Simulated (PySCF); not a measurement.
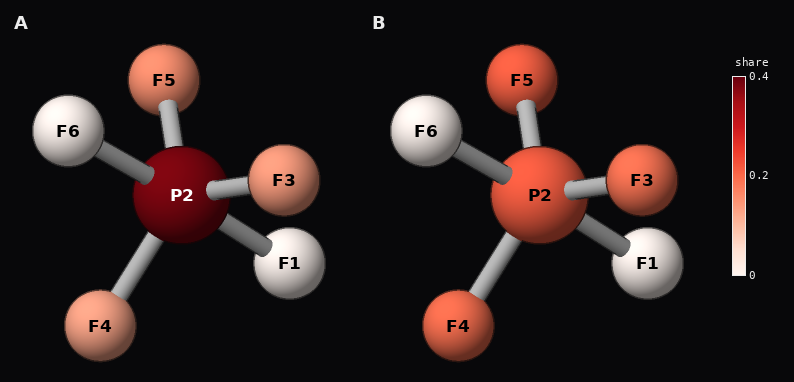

Each panel colours the atoms by their Löwdin share in one orbital (up to four of the largest shares; other atoms are shown as zero). Geometry: a frame of a GFN2-xTB molecular-dynamics simulation, not a minimum. Method: PBE0/def2-SVPD (PySCF 2.14.0).

The panels show the LUMO, LUMO+1, in some order. Which is which?

Answer. A: LUMO, −0.57 eV; P2 0.38, F5 0.15, F3 0.14, F4 0.13
B: LUMO+1, 1.52 eV; P2 0.21, F5 0.21, F4 0.19, F3 0.19

Time and hardware: the TDDFT PBE0/def2-SVPD run behind this (6 atoms in its input) took 22 s of wall time on one thread (processor not recorded).
